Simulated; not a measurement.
# Infrared and Raman spectrum of BeH₂ from first principles

BeH₂, trigonal, space group P3̄m1 (No. 164); a = 2.310 Å and c = 4.102 Å. The modes were computed with PBEsol by linear response (a plane-wave cutoff of 420 eV and 12 × 12 × 6 k-points), at the computed lattice constants. Each line is drawn with a width of 8 cm⁻¹, chosen for the plot; the lines are those of transverse modes, and the longitudinal ones of polar modes lie higher.

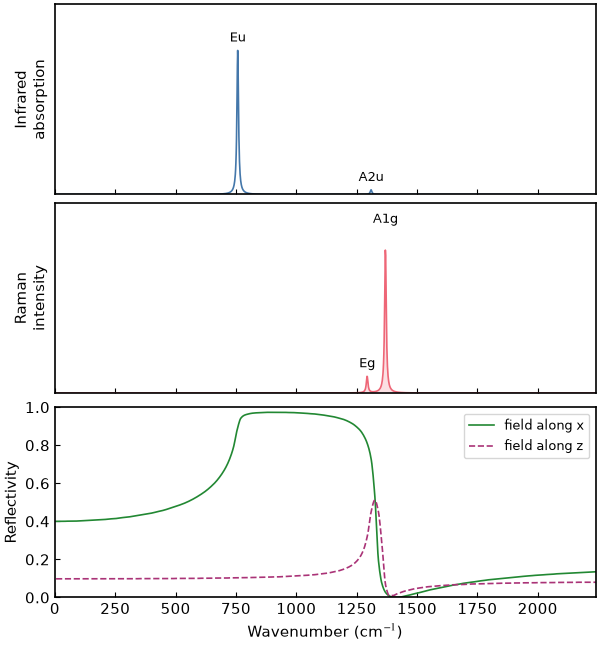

Of the 9 modes at the zone centre three are acoustic. The other 6 lie at four frequencies. In the infrared spectrum the Eu mode at 757.4 cm⁻¹ stands out. The strongest Raman line is the A1g one at 1369.2 cm⁻¹. No mode appears in both spectra, as must be in a crystal with inversion symmetry. With the field along x more than 80 % of the light is reflected from about 740 to 1295 cm⁻¹: the reststrahlen band. The reflectivity treats each mode as an oscillator whose damping is assumed to be 2 % of its frequency.

| frequency (cm⁻¹) | modes | symmetry | infrared (strongest = 100) | Raman (strongest = 100) |
| --- | --- | --- | --- | --- |
| 757.4 | 2 | Eu | 100 | 0 |
| 1293.4 | 2 | Eg | 0 | 12 |
| 1309.8 | 1 | A2u | 3.2 | 0 |
| 1369.2 | 1 | A1g | 0 | 100 |

This is a hypothetical crystal: its structure was drawn up for calculations, not measured.

The run (DFPT phonons and Raman tensors, PBEsol, BeH2, 3 atoms, k-mesh 12×12×6, cutoff 420 eV) took 3.4 min on 4 threads of Arm Neoverse N1, overloaded host.
